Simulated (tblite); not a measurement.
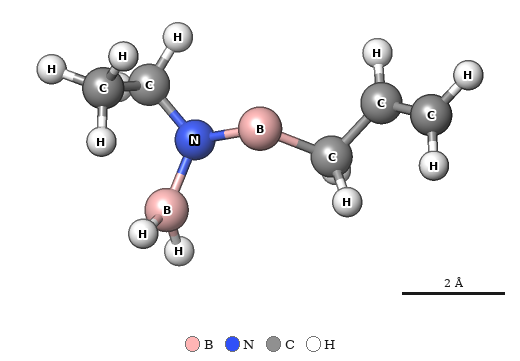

Fig. 1: The input geometry (ball-and-stick view, seen at a tilt).

## Run report: C5H12B2N, geometry relaxation (part 1 of 2)

- system: C5H12B2N, multiplicity 2
- method: GFN2-xTB geometry optimisation, gas phase (tblite 0.8.0)

It belongs to a series of runs on one base structure; here: H removed from B.

**Input file**
```
{"job": {"kind": "relax", "xc": "GFN2-xTB", "basis": "xTB"}, "charge": 0, "multiplicity": 2}
B     -1.269000    -1.871500     0.215800
N     -0.941900    -0.591700    -0.481400
B      0.323400     0.095500    -0.058000
C      1.781300    -0.398700    -0.343400
C      2.596600     0.808500    -0.610400
C      3.646500     1.111500     0.161700
C     -2.016100     0.222900    -0.917800
C     -2.831500     0.601000     0.315000
H     -1.595700    -1.892100     1.372400
H     -0.936600    -2.925800    -0.196500
H      2.262600    -0.879200     0.562800
H      1.853100    -1.102400    -1.198000
H      2.335400     1.461000    -1.452700
H      3.885300     0.441700     0.997200
H      4.254200     2.014900    -0.035200
H     -2.663400    -0.307300    -1.654200
H     -1.604000     1.157600    -1.320600
H     -2.497500     1.575600     0.738500
H     -3.910000     0.672600     0.000800
H     -2.677900    -0.183300     1.081700
```

The first line tells a small driver script what to run in tblite; the rest is the geometry in Å.

Run on 1 CPU thread, shared host.

Command:
```bash
OMP_NUM_THREADS=1 python <driver script> task.json out
```

**What the program printed**
```
step      E/eV     max force
  0    -600.80326    3.889
  1    -601.23652    2.221
  2    -601.38774    2.700
  3    -601.53088    1.395
  4    -601.66997    1.207
  5    -601.72472    0.777
  6    -601.80262    0.679
  7    -601.85807    0.822
  8    -601.93190    0.927
  9    -602.00979    0.910
 10    -602.10689    0.771
 11    -602.21053    0.796
 12    -602.27886    0.528
 13    -602.31823    0.568
 14    -602.33395    0.610
 15    -602.36050    0.300
 16    -602.38318    0.245
 17    -602.39468    0.261
 18    -602.40361    0.271
 19    -602.41152    0.242
 20    -602.42039    0.238
 21    -602.42995    0.292
 22    -602.43839    0.211
 23    -602.44494    0.175
 24    -602.45129    0.188
 25    -602.45856    0.263
 26    -602.46570    0.242
 27    -602.47124    0.167
 28    -602.47555    0.146
 29    -602.48048    0.194
 30    -602.48716    0.255
 31    -602.49422    0.188
 32    -602.49975    0.163
 33    -602.50410    0.164
 34    -602.50861    0.217
 35    -602.51391    0.223
 36    -602.51918    0.199
 37    -602.52378    0.144
 38    -602.52871    0.159
 39    -602.53575    0.255
 40    -602.54490    0.268
 41    -602.55413    0.208
 42    -602.56002    0.248
 43    -602.56477    0.290
 44    -602.57242    0.205
 45    -602.58158    0.155
 46    -602.58892    0.130
 47    -602.59448    0.135
 48    -602.59822    0.113
 49    -602.60119    0.125
 50    -602.60425    0.101
 51    -602.60661    0.115
 52    -602.60824    0.119
 53    -602.60967    0.096
 54    -602.61128    0.099
 55    -602.61286    0.104
 56    -602.61461    0.088
 57    -602.61582    0.067
 58    -602.61683    0.065
 59    -602.61773    0.065
 60    -602.61870    0.076
 61    -602.61967    0.070
 62    -602.62063    0.071
 63    -602.62158    0.063
 64    -602.62264    0.087
 65    -602.62391    0.115
 66    -602.62544    0.114
 67    -602.62702    0.086
 68    -602.62825    0.078
 69    -602.62918    0.071
 70    -602.63006    0.082
 71    -602.63127    0.078
 72    -602.63214    0.056
 73    -602.63296    0.050
 74    -602.63372    0.061
 75    -602.63455    0.063
 76    -602.63546    0.080
 77    -602.63628    0.073
 78    -602.63683    0.049
 79    -602.63713    0.028
 80    -602.63729    0.028
 81    -602.63743    0.029
 82    -602.63756    0.023
 83    -602.63768    0.023
 84    -602.63778    0.024
 85    -602.63791    0.031
 86    -602.63811    0.034
 87    -602.63838    0.041
 88    -602.63869    0.043
 89    -602.63902    0.042
 90    -602.63937    0.048
 91    -602.63977    0.044
 92    -602.64015    0.036
 93    -602.64046    0.033
 94    -602.64071    0.039
 95    -602.64097    0.049
 96    -602.64124    0.043
 97    -602.64146    0.027
 98    -602.64163    0.036
 99    -602.64179    0.039
100    -602.64201    0.038
101    -602.64229    0.043
102    -602.64261    0.051
103    -602.64299    0.059
104    -602.64354    0.068
105    -602.64432    0.066
106    -602.64503    0.077
107    -602.64535    0.096
108    -602.64575    0.042
109    -602.64590    0.034
110    -602.64609    0.035
111    -602.64623    0.020
112    -602.64634    0.026
113    -602.64640    0.021
114    -602.64647    0.021
115    -602.64657    0.018
116    -602.64664    0.013
117    -602.64667    0.013
118    -602.64669    0.012
119    -602.64673    0.014
120    -602.64678    0.016
121    -602.64685    0.027
122    -602.64691    0.023
123    -602.64699    0.022
124    -602.64708    0.020
125    -602.64718    0.022
126    -602.64726    0.020
127    -602.64733    0.025
128    -602.64741    0.030
129    -602.64751    0.029
130    -602.64763    0.024
131    -602.64774    0.025
132    -602.64785    0.024
133    -602.64797    0.025
134    -602.64811    0.027
135    -602.64824    0.023
136    -602.64837    0.023
137    -602.64846    0.029
138    -602.64858    0.031
139    -602.64871    0.024
140    -602.64888    0.028
141    -602.64899    0.023
142    -602.64910    0.024
143    -602.64918    0.021
144    -602.64925    0.021
145    -602.64933    0.023
146    -602.64942    0.023
147    -602.64954    0.031
148    -602.64970    0.035
149    -602.64990    0.033
150    -602.65014    0.033
151    -602.65040    0.031
152    -602.65065    0.040
153    -602.65079    0.056
154    -602.65104    0.040
155    -602.65121    0.030
156    -602.65144    0.033
157    -602.65158    0.039
158    -602.65185    0.042
159    -602.65215    0.035
160    -602.65255    0.046
161    -602.65306    0.052
162    -602.65363    0.064
163    -602.65418    0.068
164    -602.65460    0.076
165    -602.65480    0.035
166    -602.65516    0.038
167    -602.65537    0.037
168    -602.65552    0.028
169    -602.65563    0.020
170    -602.65572    0.016
171    -602.65578    0.015
172    -602.65583    0.018
173    -602.65587    0.022
174    -602.65590    0.021
175    -602.65592    0.011
176    -602.65594    0.011
177    -602.65596    0.010
```

**Trajectory as extended XYZ (Å, eV, eV/Å), 11 of the 178 frames kept, from step=0 to step=177**
```
20
Properties=species:S:1:pos:R:3:forces:R:3 step=0 energy=-600.80326
B    -1.2690   -1.8715    0.2158    1.0350   0.0700   0.3240
N    -0.9419   -0.5917   -0.4814    3.1700   0.0740   1.3770
B     0.3234    0.0955   -0.0580   -2.6570  -2.2680  -1.7090
C     1.7813   -0.3987   -0.3434    0.2530  -0.5640   0.9390
C     2.5966    0.8085   -0.6104    1.4510   0.7890   0.1690
C     3.6465    1.1115    0.1617   -0.3100   0.2850  -0.5400
C    -2.0161    0.2229   -0.9178   -0.8200   0.8500   0.3200
C    -2.8315    0.6010    0.3150   -1.3670   0.5680   0.2890
H    -1.5957   -1.8921    1.3724   -0.2370   0.1130  -0.5460
H    -0.9366   -2.9258   -0.1965    0.0900   0.2830  -0.2740
H     2.2626   -0.8792    0.5628   -0.6030   0.1260  -0.8960
H     1.8531   -1.1024   -1.1980   -0.2070   0.2610   0.4500
H     2.3354    1.4610   -1.4527    0.0300  -0.4020   0.3440
H     3.8853    0.4417    0.9972    0.1660   0.6410  -0.4280
H     4.2542    2.0149   -0.0352   -0.4050  -0.8290   0.4050
H    -2.6634   -0.3073   -1.6542    0.5610   0.2550   0.2980
H    -1.6040    1.1576   -1.3206   -0.1730  -0.2710  -0.4960
H    -2.4975    1.5756    0.7385   -0.3190  -0.7340  -0.3030
H    -3.9100    0.6726    0.0008    0.9080   0.0470   0.7560
H    -2.6779   -0.1833    1.0817   -0.5660   0.7050  -0.4800
20
Properties=species:S:1:pos:R:3:forces:R:3 step=18 energy=-602.40361
B    -0.9105   -1.8166    0.2813   -0.0060   0.0930  -0.0530
N    -0.9941   -0.4635   -0.4781    0.0400  -0.0090   0.0140
B     0.2895   -0.5895   -0.1789    0.0120   0.0080  -0.0640
C     1.8571   -0.4971   -0.3220    0.1430  -0.0010  -0.0330
C     2.6108    0.7887   -0.5502   -0.0020  -0.1100   0.0310
C     3.6621    1.1369    0.1749   -0.1010   0.0660  -0.0260
C    -2.1375    0.3064   -0.8742    0.0650  -0.0540  -0.0400
C    -2.9934    0.7083    0.3346    0.1010   0.0140  -0.1400
H    -1.5007   -1.8960    1.3037    0.1340   0.0490   0.0170
H    -0.7477   -2.8121   -0.3373   -0.0290   0.0330  -0.0560
H     2.3173   -0.9833    0.5429    0.0090  -0.0020   0.0260
H     2.1044   -1.1341   -1.1815   -0.1030  -0.0430  -0.0080
H     2.3411    1.3906   -1.4145   -0.1530  -0.1290   0.1820
H     4.0074    0.5648    1.0241   -0.1070   0.0020  -0.0760
H     4.2318    2.0233   -0.0464   -0.0120   0.0520   0.0060
H    -2.7467   -0.3100   -1.5496    0.1010  -0.0410   0.0330
H    -1.8077    1.1956   -1.4314   -0.0410  -0.0710   0.0830
H    -2.6064    1.6264    0.7671   -0.0500  -0.0110   0.1260
H    -4.0284    0.8565    0.0337    0.0610   0.0700   0.0340
H    -2.9534   -0.0847    1.0792   -0.0620   0.0830  -0.0580
20
Properties=species:S:1:pos:R:3:forces:R:3 step=35 energy=-602.51391
B    -0.8645   -1.8033    0.2853   -0.0300   0.0910  -0.0130
N    -0.9263   -0.3963   -0.3981   -0.0830  -0.0450  -0.0480
B     0.3485   -0.6373   -0.1927    0.0030  -0.0680   0.0370
C     1.9056   -0.6272   -0.3282    0.1770   0.1240  -0.0550
C     2.5295    0.7192   -0.5395   -0.0390   0.0900   0.0330
C     3.5369    1.1890    0.1765   -0.0100  -0.0390  -0.0660
C    -2.0709    0.3196   -0.8624   -0.0250   0.0210  -0.0520
C    -2.9614    0.7539    0.3042    0.0580  -0.0280  -0.0630
H    -1.2238   -1.8864    1.4031   -0.0120  -0.0250   0.0460
H    -0.9140   -2.7296   -0.4367   -0.1050  -0.1950  -0.0050
H     2.3746   -1.1004    0.5380    0.0330   0.0060  -0.0230
H     2.1464   -1.2562   -1.1929   -0.0140   0.0050  -0.0120
H     2.0945    1.3234   -1.3265   -0.0020  -0.0320   0.0130
H     3.9960    0.5910    0.9498   -0.0230   0.1210   0.0110
H     3.9566    2.1679    0.0000   -0.0160  -0.1040   0.0430
H    -2.6466   -0.3528   -1.5148    0.0580   0.0170   0.0180
H    -1.7633    1.1905   -1.4569    0.0260  -0.0240   0.0590
H    -2.4905    1.5724    0.8441   -0.0790  -0.0140   0.0430
H    -3.9422    1.0620   -0.0540    0.1020   0.0740   0.0070
H    -3.0902   -0.0886    0.9791   -0.0180   0.0250   0.0260
20
Properties=species:S:1:pos:R:3:forces:R:3 step=53 energy=-602.60967
B    -0.9453   -1.9128    0.3416    0.0190   0.0060   0.0300
N    -0.8698   -0.5143   -0.3033   -0.0350   0.0330   0.0310
B     0.3948   -0.8825   -0.2046   -0.0200  -0.0320   0.0530
C     1.9461   -0.6898   -0.3835   -0.0010   0.0080  -0.0360
C     2.3849    0.7365   -0.5294   -0.0270  -0.0060  -0.0130
C     3.3540    1.2959    0.1742   -0.0570   0.0060  -0.0040
C    -1.9101    0.3054   -0.8397   -0.0080   0.0070   0.0190
C    -2.8521    0.7978    0.2579    0.0120   0.0430   0.0340
H    -0.9859   -2.0020    1.5217   -0.0110  -0.0100  -0.0500
H    -1.4458   -2.7538   -0.3230    0.0490  -0.0170   0.0350
H     2.5120   -1.1539    0.4281   -0.0180   0.0130   0.0000
H     2.2285   -1.2248   -1.2965    0.0040  -0.0150  -0.0420
H     1.8604    1.3130   -1.2817    0.0000  -0.0230   0.0130
H     3.8997    0.7456    0.9255   -0.0260   0.0490  -0.0190
H     3.6421    2.3246    0.0254    0.0010  -0.0620   0.0350
H    -2.4989   -0.2912   -1.5496    0.0740   0.0060  -0.0610
H    -1.4691    1.1588   -1.3696   -0.0240  -0.0130  -0.0110
H    -2.3139    1.4187    0.9686    0.0330   0.0240   0.0350
H    -3.6562    1.3854   -0.1800    0.0030  -0.0180   0.0080
H    -3.2804   -0.0461    0.7954    0.0340   0.0030  -0.0550
20
Properties=species:S:1:pos:R:3:forces:R:3 step=71 energy=-602.63127
B    -0.9521   -1.9463    0.4059   -0.0270  -0.0240  -0.0080
N    -0.8364   -0.5617   -0.2461    0.0720   0.0240   0.0200
B     0.4159   -0.9815   -0.1596    0.0160  -0.0110  -0.0220
C     1.9467   -0.7439   -0.4363   -0.0080   0.0110  -0.0220
C     2.2703    0.7140   -0.5605    0.0120  -0.0300   0.0070
C     3.1723    1.3316    0.1827   -0.0260   0.0070  -0.0100
C    -1.7929    0.3289   -0.8254    0.0250  -0.0010  -0.0130
C    -2.7651    0.8369    0.2341   -0.0300   0.0070   0.0240
H    -0.9419   -2.0450    1.5842   -0.0290   0.0250   0.0030
H    -1.5010   -2.7763   -0.2319    0.0170  -0.0230   0.0020
H     2.5927   -1.1860    0.3266   -0.0430  -0.0110  -0.0390
H     2.1833   -1.2445   -1.3819    0.0210   0.0220   0.0060
H     1.7039    1.2608   -1.3057    0.0420  -0.0340   0.0430
H     3.7508    0.8015    0.9238   -0.0370   0.0430  -0.0080
H     3.3771    2.3843    0.0813    0.0030  -0.0160  -0.0060
H    -2.3543   -0.2024   -1.6055   -0.0090  -0.0260   0.0010
H    -1.2677    1.1687   -1.2953    0.0090   0.0280   0.0060
H    -2.2257    1.3641    1.0175   -0.0020  -0.0020   0.0030
H    -3.4918    1.5133   -0.2094   -0.0010  -0.0050  -0.0100
H    -3.2891   -0.0058    0.6790   -0.0020   0.0150   0.0230
```

The GFN2-xTB geometry optimisation behind this (20 atoms in its input) took 1.2 s (wall time) on one thread of Arm Neoverse V1, with a peak memory of 0.18 GiB. The machine was shared, so the time is rough.
